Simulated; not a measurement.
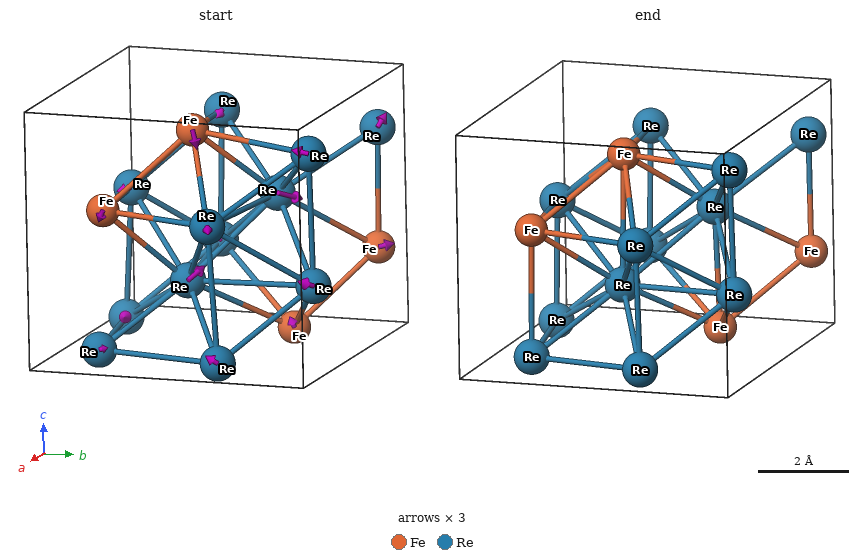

The structure of an amorphous cell of composition FeRe3 (coarse preliminary run) before (left) and after (right) a relaxation, at one scale. The purple arrows give the displacements (the part carried along by the change of the cell is left out), magnified 3 times.

The picture is a ball-and-stick view of the cell of the calculation, seen slightly off an axis.

Case: the last frame of the dynamics.

Theory: DFT PBE, scalar-relativistic, plane waves, PAW. Settings: plane-wave cutoff 420 eV; k-point mesh 2 × 2 × 2; occupations gaussian; smearing width 0.1 eV; mesh shifted by (0.5, 0.5, 0.5); collinear spin; cell and atoms relaxed; force threshold 0.04 eV/Å; at most 70 steps.

What changed between the two?

Answer. The run was cut off at its time limit before the relaxation converged, so the last structure is only a point on the way. The energy falls by 157 meV per atom in 2 geometry steps. The largest force component goes from 1.2 to 0.56 eV/Å. The pressure goes from −14.13 to 1.53 GPa. The atom that moves furthest relative to the cell is a Re atom (0.26 Å along [−2 1 −1]). Largest moves by element: Re 0.26 Å, Fe 0.16 Å. Cell: a 6.218 → 6.290 Å (+1.2 %), b 6.440 → 6.296 Å (−2.2 %), c 6.021 → 5.635 Å (−6.4 %), α 88.9° → 89.5°, β 87.0° → 90.2°, γ 93.0° → 93.5°. Volume −7.3 %. Near-neighbour distances that change, for instance: Fe–Re 3.450 → 3.003 Å, Fe–Re 3.248 → 2.816 Å, Re–Re 3.169 → 3.492 Å, Fe–Re 3.231 → 2.910 Å. The program noted that the starting moments weren't kept. Cost: 12 min on 2 threads of Arm Neoverse V1 (shared host), peak memory 1.3 GiB.

Limits of the set-up: the k-point mesh is coarse for a cell with partly filled bands; the periodic images lie only 6.0 Å apart, so the values are limited by the cell's size.
